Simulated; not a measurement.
# MoCl$_{5}$F: molecular dynamics (part 1 of 3)

System: MoCl$_{5}$F.
Method: RKS B3LYP/def2-SVP.

It belongs to a series of runs on one base structure; here: dynamics from the last frame of an earlier run.

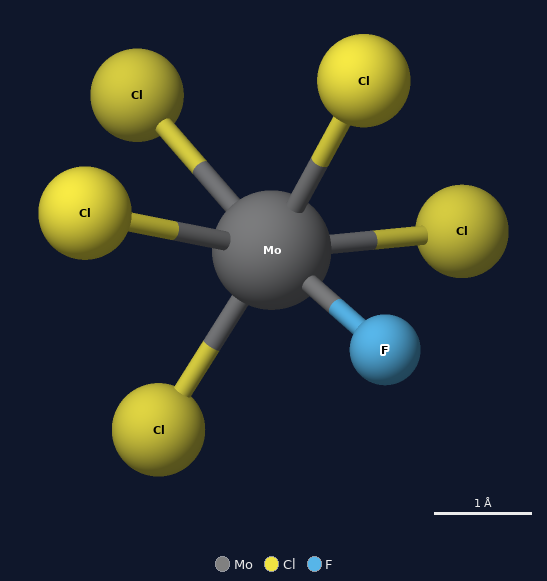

Figure 1. The structure as given in the input (ball-and-stick view, seen at a tilt). Sticks mark near contacts.

**Input**
```yaml
crystal:
  periodic: [false, false, false]
  atoms:
    - { symbol: Mo, position_ang: [-0.268463, -0.190258, 0.131444] }
    - { symbol: Cl, position_ang: [0.11088, -0.963768, 2.29144] }
    - { symbol: F, position_ang: [1.551556, -0.010063, 0.323418] }
    - { symbol: Cl, position_ang: [-0.435601, 2.058825, 0.000241] }
    - { symbol: Cl, position_ang: [-2.616984, -0.731131, -0.133816] }
    - { symbol: Cl, position_ang: [0.320408, -2.424827, -0.46697] }
    - { symbol: Cl, position_ang: [-0.753535, 0.013972, -2.251775] }
basis:
  gaussian: { orbitals: def2-SVP }
hamiltonian:
  xc: b3lyp
md:
  timestep: 2.0
  n_steps: 100
  ensemble: nvt_langevin
  temperature: 3000.0
  initial_velocities: maxwell_boltzmann
  seed: 429883
  friction: 0.001
  temperature_schedule:
    - { n_steps: 25, end_temperature: 3000.0 }
    - { n_steps: 75, end_temperature: 750.0 }
```

Run on 4 threads of Arm Neoverse V2, 24 GiB of memory available, shared host.

Launch command:
```bash
dft run input.yaml --threads 4 --pin off --max-ram 5120MiB --backend cpu --events-out ev --progress --plain --runs-dir out
```

**Log**
```
Engine: dft, aarch64-unknown-linux-gnu
Functional definition: B3LYP
  parameter a0 = 0.2
  parameter ax = 0.72
  parameter ac = 0.81
  exchange = (1 - a0 - ax)*slater_x + ax*b88_x + a0*exact_x
  correlation = (1 - ac)*vwn_rpa_c + ac*lyp_c
1346 factors; integrals over basis functions are off by at most 3.5e-4 eV
mean field evaluation 1: about -67159.3966 eV, gradient 6.6e1 eV
mean field evaluation 2: about -66873.7484 eV, gradient 3.0e2 eV
mean field evaluation 4: about -67165.2549 eV, gradient 4.6e1 eV
mean field evaluation 8: about -67170.1770 eV, gradient 9.2e-1 eV
mean field evaluation 16: about -67170.2775 eV, gradient 4.5e-3 eV
mean field -67170.27749054 eV, -2468.4621681281 hartree, gradient 1.7e-5 eV, S^2 0.000000; 0 other end points of the search recorded, 0 dependent functions left out
the calculation of the forces begins
reference -67170.27782602 eV, -2468.4621804567 hartree; 54, 54 occupied and 81, 81 virtual orbitals, 1346 factors
md step     0: t =     0.00 fs  T =  2571.4 K (target 3000.0 K)  F+E_penalty+E_count = -67170.27749054 eV  E_kin = 2.326680 eV  (40 SCF iters)
these checks for a lower state are left out or cut short: starts, cluster_reference, orbital_swaps, neighbouring_geometries, increment
1346 factors; integrals over basis functions are off by at most 3.5e-4 eV
mean field -67170.29341063 eV, -2468.4627531807 hartree, gradient 2.2e-5 eV, S^2 0.000000; 0 other end points of the search recorded, 0 dependent functions left out
the calculation of the forces begins
reference -67170.29374681 eV, -2468.4627655350 hartree; 54, 54 occupied and 81, 81 virtual orbitals, 1346 factors
md step     1: t =     2.00 fs  T =  2694.9 K (target 3000.0 K)  F+E_penalty+E_count = -67170.29341063 eV  E_kin = 2.438366 eV  (44 SCF iters)
[... from here on the SCF iterations and repeated set-up lines of each step are left out, up to the last step ...]
md step     2: t =     4.00 fs  T =  2677.6 K (target 3000.0 K)  F+E_penalty+E_count = -67170.25803117 eV  E_kin = 2.422758 eV  (45 SCF iters)
md step     3: t =     6.00 fs  T =  2697.9 K (target 3000.0 K)  F+E_penalty+E_count = -67170.17134192 eV  E_kin = 2.441070 eV  (47 SCF iters)
md step     4: t =     8.00 fs  T =  2430.9 K (target 3000.0 K)  F+E_penalty+E_count = -67170.04091629 eV  E_kin = 2.199497 eV  (47 SCF iters)
md step     5: t =    10.00 fs  T =  2286.3 K (target 3000.0 K)  F+E_penalty+E_count = -67169.87367086 eV  E_kin = 2.068718 eV  (47 SCF iters)
md step     6: t =    12.00 fs  T =  2098.2 K (target 3000.0 K)  F+E_penalty+E_count = -67169.68127257 eV  E_kin = 1.898463 eV  (48 SCF iters)
md step     7: t =    14.00 fs  T =  1804.8 K (target 3000.0 K)  F+E_penalty+E_count = -67169.48470514 eV  E_kin = 1.633025 eV  (48 SCF iters)
md step     8: t =    16.00 fs  T =  1595.5 K (target 3000.0 K)  F+E_penalty+E_count = -67169.30974489 eV  E_kin = 1.443611 eV  (48 SCF iters)
md step     9: t =    18.00 fs  T =  1409.3 K (target 3000.0 K)  F+E_penalty+E_count = -67169.17806097 eV  E_kin = 1.275179 eV  (49 SCF iters)
md step    10: t =    20.00 fs  T =  1385.3 K (target 3000.0 K)  F+E_penalty+E_count = -67169.10459222 eV  E_kin = 1.253442 eV  (48 SCF iters)
md step    11: t =    22.00 fs  T =  1497.0 K (target 3000.0 K)  F+E_penalty+E_count = -67169.09578234 eV  E_kin = 1.354549 eV  (48 SCF iters)
md step    12: t =    24.00 fs  T =  1528.7 K (target 3000.0 K)  F+E_penalty+E_count = -67169.14587598 eV  E_kin = 1.383155 eV  (48 SCF iters)
md step    13: t =    26.00 fs  T =  1635.3 K (target 3000.0 K)  F+E_penalty+E_count = -67169.25374403 eV  E_kin = 1.479673 eV  (48 SCF iters)
md step    14: t =    28.00 fs  T =  1847.2 K (target 3000.0 K)  F+E_penalty+E_count = -67169.40166413 eV  E_kin = 1.671381 eV  (47 SCF iters)
md step    15: t =    30.00 fs  T =  1993.4 K (target 3000.0 K)  F+E_penalty+E_count = -67169.56045171 eV  E_kin = 1.803688 eV  (46 SCF iters)
md step    16: t =    32.00 fs  T =  2263.7 K (target 3000.0 K)  F+E_penalty+E_count = -67169.71026131 eV  E_kin = 2.048197 eV  (46 SCF iters)
md step    17: t =    34.00 fs  T =  2455.0 K (target 3000.0 K)  F+E_penalty+E_count = -67169.83275989 eV  E_kin = 2.221342 eV  (42 SCF iters)
md step    18: t =    36.00 fs  T =  2443.0 K (target 3000.0 K)  F+E_penalty+E_count = -67169.92012072 eV  E_kin = 2.210479 eV  (45 SCF iters)
md step    19: t =    38.00 fs  T =  2418.2 K (target 3000.0 K)  F+E_penalty+E_count = -67169.96826826 eV  E_kin = 2.188057 eV  (45 SCF iters)
md step    20: t =    40.00 fs  T =  2261.6 K (target 3000.0 K)  F+E_penalty+E_count = -67169.98317902 eV  E_kin = 2.046306 eV  (43 SCF iters)
md step    21: t =    42.00 fs  T =  2285.0 K (target 3000.0 K)  F+E_penalty+E_count = -67169.98218963 eV  E_kin = 2.067472 eV  (43 SCF iters)
md step    22: t =    44.00 fs  T =  2238.4 K (target 3000.0 K)  F+E_penalty+E_count = -67169.98487170 eV  E_kin = 2.025377 eV  (43 SCF iters)
md step    23: t =    46.00 fs  T =  2186.3 K (target 3000.0 K)  F+E_penalty+E_count = -67170.01047892 eV  E_kin = 1.978188 eV  (43 SCF iters)
md step    24: t =    48.00 fs  T =  2287.6 K (target 3000.0 K)  F+E_penalty+E_count = -67170.07823303 eV  E_kin = 2.069909 eV  (43 SCF iters)
md step    25: t =    50.00 fs  T =  2520.9 K (target 3000.0 K)  F+E_penalty+E_count = -67170.18152440 eV  E_kin = 2.280986 eV  (42 SCF iters)
md step    26: t =    52.00 fs  T =  2725.6 K (target 2985.0 K)  F+E_penalty+E_count = -67170.28562814 eV  E_kin = 2.466192 eV  (43 SCF iters)
md step    27: t =    54.00 fs  T =  2739.3 K (target 2955.0 K)  F+E_penalty+E_count = -67170.36339299 eV  E_kin = 2.478618 eV  (43 SCF iters)
md step    28: t =    56.00 fs  T =  2754.9 K (target 2925.0 K)  F+E_penalty+E_count = -67170.40209422 eV  E_kin = 2.492652 eV  (43 SCF iters)
md step    29: t =    58.00 fs  T =  2781.1 K (target 2895.0 K)  F+E_penalty+E_count = -67170.40045312 eV  E_kin = 2.516414 eV  (43 SCF iters)
md step    30: t =    60.00 fs  T =  2772.6 K (target 2865.0 K)  F+E_penalty+E_count = -67170.36556747 eV  E_kin = 2.508703 eV  (43 SCF iters)
md step    31: t =    62.00 fs  T =  2634.6 K (target 2835.0 K)  F+E_penalty+E_count = -67170.29500365 eV  E_kin = 2.383837 eV  (43 SCF iters)
md step    32: t =    64.00 fs  T =  2476.1 K (target 2805.0 K)  F+E_penalty+E_count = -67170.19117190 eV  E_kin = 2.240389 eV  (43 SCF iters)
md step    33: t =    66.00 fs  T =  2369.6 K (target 2775.0 K)  F+E_penalty+E_count = -67170.06385614 eV  E_kin = 2.144055 eV  (43 SCF iters)
md step    34: t =    68.00 fs  T =  2150.1 K (target 2745.0 K)  F+E_penalty+E_count = -67169.92153313 eV  E_kin = 1.945490 eV  (43 SCF iters)
md step    35: t =    70.00 fs  T =  2026.6 K (target 2715.0 K)  F+E_penalty+E_count = -67169.78040047 eV  E_kin = 1.833738 eV  (44 SCF iters)
md step    36: t =    72.00 fs  T =  1943.4 K (target 2685.0 K)  F+E_penalty+E_count = -67169.64910464 eV  E_kin = 1.758450 eV  (45 SCF iters)
md step    37: t =    74.00 fs  T =  1781.5 K (target 2655.0 K)  F+E_penalty+E_count = -67169.52835300 eV  E_kin = 1.611915 eV  (42 SCF iters)
md step    38: t =    76.00 fs  T =  1611.1 K (target 2625.0 K)  F+E_penalty+E_count = -67169.42863174 eV  E_kin = 1.457714 eV  (45 SCF iters)
md step    39: t =    78.00 fs  T =  1607.1 K (target 2595.0 K)  F+E_penalty+E_count = -67169.36148719 eV  E_kin = 1.454154 eV  (45 SCF iters)
md step    40: t =    80.00 fs  T =  1639.5 K (target 2565.0 K)  F+E_penalty+E_count = -67169.33750590 eV  E_kin = 1.483466 eV  (46 SCF iters)
md step    41: t =    82.00 fs  T =  1667.9 K (target 2535.0 K)  F+E_penalty+E_count = -67169.36026532 eV  E_kin = 1.509192 eV  (46 SCF iters)
md step    42: t =    84.00 fs  T =  1698.3 K (target 2505.0 K)  F+E_penalty+E_count = -67169.42431687 eV  E_kin = 1.536699 eV  (47 SCF iters)
md step    43: t =    86.00 fs  T =  1799.6 K (target 2475.0 K)  F+E_penalty+E_count = -67169.52356324 eV  E_kin = 1.628348 eV  (47 SCF iters)
md step    44: t =    88.00 fs  T =  1957.6 K (target 2445.0 K)  F+E_penalty+E_count = -67169.65202302 eV  E_kin = 1.771264 eV  (49 SCF iters)
md step    45: t =    90.00 fs  T =  2136.8 K (target 2415.0 K)  F+E_penalty+E_count = -67169.79374315 eV  E_kin = 1.933387 eV  (47 SCF iters)
md step    46: t =    92.00 fs  T =  2303.7 K (target 2385.0 K)  F+E_penalty+E_count = -67169.92572998 eV  E_kin = 2.084433 eV  (47 SCF iters)
md step    47: t =    94.00 fs  T =  2473.3 K (target 2355.0 K)  F+E_penalty+E_count = -67170.03728098 eV  E_kin = 2.237916 eV  (47 SCF iters)
md step    48: t =    96.00 fs  T =  2470.6 K (target 2325.0 K)  F+E_penalty+E_count = -67170.11996016 eV  E_kin = 2.235446 eV  (48 SCF iters)
md step    49: t =    98.00 fs  T =  2616.8 K (target 2295.0 K)  F+E_penalty+E_count = -67170.17263596 eV  E_kin = 2.367699 eV  (48 SCF iters)
md step    50: t =   100.00 fs  T =  2445.2 K (target 2265.0 K)  F+E_penalty+E_count = -67170.19213194 eV  E_kin = 2.212445 eV  (47 SCF iters)
md step    51: t =   102.00 fs  T =  2470.6 K (target 2235.0 K)  F+E_penalty+E_count = -67170.18399502 eV  E_kin = 2.235457 eV  (47 SCF iters)
md step    52: t =   104.00 fs  T =  2386.1 K (target 2205.0 K)  F+E_penalty+E_count = -67170.15336180 eV  E_kin = 2.158956 eV  (45 SCF iters)
md step    53: t =   106.00 fs  T =  2430.3 K (target 2175.0 K)  F+E_penalty+E_count = -67170.10285670 eV  E_kin = 2.198989 eV  (45 SCF iters)
md step    54: t =   108.00 fs  T =  2409.1 K (target 2145.0 K)  F+E_penalty+E_count = -67170.03884908 eV  E_kin = 2.179832 eV  (44 SCF iters)
md step    55: t =   110.00 fs  T =  2311.2 K (target 2115.0 K)  F+E_penalty+E_count = -67169.96731480 eV  E_kin = 2.091177 eV  (43 SCF iters)
md step    56: t =   112.00 fs  T =  2233.4 K (target 2085.0 K)  F+E_penalty+E_count = -67169.89112551 eV  E_kin = 2.020838 eV  (40 SCF iters)
md step    57: t =   114.00 fs  T =  2151.3 K (target 2055.0 K)  F+E_penalty+E_count = -67169.81977851 eV  E_kin = 1.946565 eV  (43 SCF iters)
md step    58: t =   116.00 fs  T =  2159.2 K (target 2025.0 K)  F+E_penalty+E_count = -67169.76072747 eV  E_kin = 1.953712 eV  (43 SCF iters)
md step    59: t =   118.00 fs  T =  2013.1 K (target 1995.0 K)  F+E_penalty+E_count = -67169.72082121 eV  E_kin = 1.821490 eV  (43 SCF iters)
md step    60: t =   120.00 fs  T =  1997.3 K (target 1965.0 K)  F+E_penalty+E_count = -67169.71039985 eV  E_kin = 1.807156 eV  (43 SCF iters)
md step    61: t =   122.00 fs  T =  2157.6 K (target 1935.0 K)  F+E_penalty+E_count = -67169.73562229 eV  E_kin = 1.952215 eV  (43 SCF iters)
md step    62: t =   124.00 fs  T =  2179.4 K (target 1905.0 K)  F+E_penalty+E_count = -67169.78518295 eV  E_kin = 1.971944 eV  (43 SCF iters)
md step    63: t =   126.00 fs  T =  2215.7 K (target 1875.0 K)  F+E_penalty+E_count = -67169.84853397 eV  E_kin = 2.004809 eV  (43 SCF iters)
md step    64: t =   128.00 fs  T =  2272.0 K (target 1845.0 K)  F+E_penalty+E_count = -67169.92119303 eV  E_kin = 2.055760 eV  (43 SCF iters)
md step    65: t =   130.00 fs  T =  2259.7 K (target 1815.0 K)  F+E_penalty+E_count = -67169.99658877 eV  E_kin = 2.044593 eV  (43 SCF iters)
md step    66: t =   132.00 fs  T =  2395.4 K (target 1785.0 K)  F+E_penalty+E_count = -67170.06858827 eV  E_kin = 2.167446 eV  (43 SCF iters)
md step    67: t =   134.00 fs  T =  2449.3 K (target 1755.0 K)  F+E_penalty+E_count = -67170.12566144 eV  E_kin = 2.216201 eV  (44 SCF iters)
md step    68: t =   136.00 fs  T =  2527.4 K (target 1725.0 K)  F+E_penalty+E_count = -67170.16716808 eV  E_kin = 2.286883 eV  (44 SCF iters)
md step    69: t =   138.00 fs  T =  2492.3 K (target 1695.0 K)  F+E_penalty+E_count = -67170.19577799 eV  E_kin = 2.255064 eV  (44 SCF iters)
md step    70: t =   140.00 fs  T =  2456.8 K (target 1665.0 K)  F+E_penalty+E_count = -67170.20836978 eV  E_kin = 2.222942 eV  (44 SCF iters)
md step    71: t =   142.00 fs  T =  2467.1 K (target 1635.0 K)  F+E_penalty+E_count = -67170.20233260 eV  E_kin = 2.232247 eV  (44 SCF iters)
md step    72: t =   144.00 fs  T =  2417.6 K (target 1605.0 K)  F+E_penalty+E_count = -67170.17596019 eV  E_kin = 2.187453 eV  (44 SCF iters)
md step    73: t =   146.00 fs  T =  2355.4 K (target 1575.0 K)  F+E_penalty+E_count = -67170.12790783 eV  E_kin = 2.131183 eV  (43 SCF iters)
md step    74: t =   148.00 fs  T =  2304.7 K (target 1545.0 K)  F+E_penalty+E_count = -67170.05226930 eV  E_kin = 2.085337 eV  (43 SCF iters)
md step    75: t =   150.00 fs  T =  2185.1 K (target 1515.0 K)  F+E_penalty+E_count = -67169.94268698 eV  E_kin = 1.977147 eV  (44 SCF iters)
md step    76: t =   152.00 fs  T =  2096.8 K (target 1485.0 K)  F+E_penalty+E_count = -67169.79784855 eV  E_kin = 1.897198 eV  (46 SCF iters)
md step    77: t =   154.00 fs  T =  1936.4 K (target 1455.0 K)  F+E_penalty+E_count = -67169.62405306 eV  E_kin = 1.752133 eV  (47 SCF iters)
md step    78: t =   156.00 fs  T =  1743.7 K (target 1425.0 K)  F+E_penalty+E_count = -67169.44715440 eV  E_kin = 1.577759 eV  (48 SCF iters)
md step    79: t =   158.00 fs  T =  1564.0 K (target 1395.0 K)  F+E_penalty+E_count = -67169.30527784 eV  E_kin = 1.415143 eV  (49 SCF iters)
md step    80: t =   160.00 fs  T =  1490.2 K (target 1365.0 K)  F+E_penalty+E_count = -67169.22594903 eV  E_kin = 1.348362 eV  (49 SCF iters)
md step    81: t =   162.00 fs  T =  1494.8 K (target 1335.0 K)  F+E_penalty+E_count = -67169.21769245 eV  E_kin = 1.352504 eV  (49 SCF iters)
md step    82: t =   164.00 fs  T =  1486.9 K (target 1305.0 K)  F+E_penalty+E_count = -67169.25434800 eV  E_kin = 1.345353 eV  (49 SCF iters)
md step    83: t =   166.00 fs  T =  1538.1 K (target 1275.0 K)  F+E_penalty+E_count = -67169.29896023 eV  E_kin = 1.391721 eV  (49 SCF iters)
md step    84: t =   168.00 fs  T =  1523.1 K (target 1245.0 K)  F+E_penalty+E_count = -67169.32428240 eV  E_kin = 1.378162 eV  (50 SCF iters)
md step    85: t =   170.00 fs  T =  1500.8 K (target 1215.0 K)  F+E_penalty+E_count = -67169.31978531 eV  E_kin = 1.357962 eV  (50 SCF iters)
md step    86: t =   172.00 fs  T =  1420.3 K (target 1185.0 K)  F+E_penalty+E_count = -67169.28872803 eV  E_kin = 1.285151 eV  (50 SCF iters)
md step    87: t =   174.00 fs  T =  1288.8 K (target 1155.0 K)  F+E_penalty+E_count = -67169.24062421 eV  E_kin = 1.166108 eV  (49 SCF iters)
md step    88: t =   176.00 fs  T =  1211.1 K (target 1125.0 K)  F+E_penalty+E_count = -67169.18466538 eV  E_kin = 1.095863 eV  (49 SCF iters)
md step    89: t =   178.00 fs  T =  1147.4 K (target 1095.0 K)  F+E_penalty+E_count = -67169.12527014 eV  E_kin = 1.038163 eV  (49 SCF iters)
md step    90: t =   180.00 fs  T =  1060.8 K (target 1065.0 K)  F+E_penalty+E_count = -67169.06802179 eV  E_kin = 0.959843 eV  (50 SCF iters)
md step    91: t =   182.00 fs  T =  1020.7 K (target 1035.0 K)  F+E_penalty+E_count = -67169.01600572 eV  E_kin = 0.923551 eV  (50 SCF iters)
md step    92: t =   184.00 fs  T =   989.0 K (target 1005.0 K)  F+E_penalty+E_count = -67168.96687291 eV  E_kin = 0.894848 eV  (53 SCF iters)
md step    93: t =   186.00 fs  T =   957.7 K (target 975.0 K)  F+E_penalty+E_count = -67168.92364370 eV  E_kin = 0.866513 eV  (129 SCF iters)
md step    94: t =   188.00 fs  T =   906.6 K (target 945.0 K)  F+E_penalty+E_count = -67168.89069007 eV  E_kin = 0.820329 eV  (54 SCF iters)
md step    95: t =   190.00 fs  T =   883.2 K (target 915.0 K)  F+E_penalty+E_count = -67168.86799791 eV  E_kin = 0.799108 eV  (55 SCF iters)
md step    96: t =   192.00 fs  T =   860.1 K (target 885.0 K)  F+E_penalty+E_count = -67168.85709859 eV  E_kin = 0.778194 eV  (55 SCF iters)
md step    97: t =   194.00 fs  T =   835.9 K (target 855.0 K)  F+E_penalty+E_count = -67168.86040048 eV  E_kin = 0.756377 eV  (56 SCF iters)
md step    98: t =   196.00 fs  T =   828.0 K (target 825.0 K)  F+E_penalty+E_count = -67168.87968279 eV  E_kin = 0.749185 eV  (56 SCF iters)
md step    99: t =   198.00 fs  T =   861.7 K (target 795.0 K)  F+E_penalty+E_count = -67168.91693487 eV  E_kin = 0.779723 eV  (55 SCF iters)
these checks for a lower state are left out or cut short: starts, cluster_reference, orbital_swaps, neighbouring_geometries, increment
1350 factors; integrals over basis functions are off by at most 6.7e-4 eV
mean field -67168.97549728 eV, -2468.4143207581 hartree, gradient 2.1e-5 eV, S^2 0.000000; 0 other end points of the search recorded, 0 dependent functions left out
the calculation of the forces begins
reference -67168.97582986 eV, -2468.4143329804 hartree; 54, 54 occupied and 81, 81 virtual orbitals, 1350 factors
1350 factors; integrals over basis functions are off by at most 6.7e-4 eV
mean field evaluation 896: about -67168.9755 eV, gradient 1.4e-2 eV
mean field evaluation 928: about -67168.9354 eV, gradient 2.4e0 eV
mean field -67168.97549728 eV, -2468.4143207581 hartree, gradient 2.1e-5 eV, S^2 0.000000; 6 other end points of the search recorded, 0 dependent functions left out
the calculation of the forces begins
reference -67168.97582986 eV, -2468.4143329804 hartree; 54, 54 occupied and 81, 81 virtual orbitals, 1350 factors
md step   100: t =   200.00 fs  T =   908.4 K (target 765.0 K)  F+E_penalty+E_count = -67168.97549728 eV  E_kin = 0.821913 eV  (124 SCF iters)
```

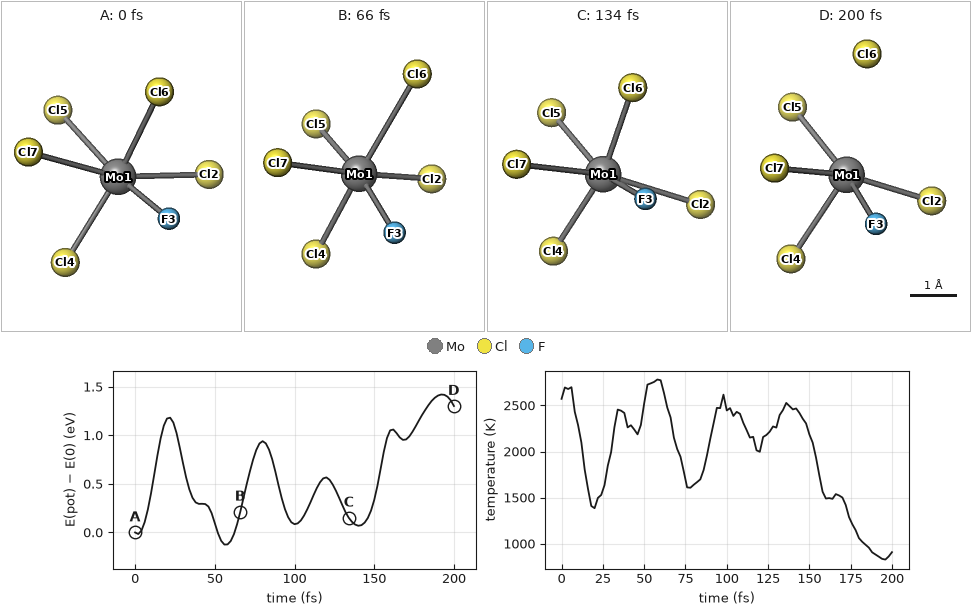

Figure 2. Frames of the molecular dynamics (ball-and-stick, seen at a tilt) above the curves, on which the letters mark them. The trajectory kept here has 101 frames over 200 fs. The temperature starts at 2571 K, ranges from 828 to 2781 K and averages 1798 K over the second half. The potential energy ends 1.302 eV above its first value. After an unweighted best fit of the last frame on the first, the root-mean-square displacement is 0.53 Å, and Cl6 has moved furthest (0.89 Å).

The B3LYP/def2-SVP dynamics run behind this (7 atoms in its input) needed 5.7 min on 4 threads of Arm Neoverse V2. The machine was shared, and the program was a development build.
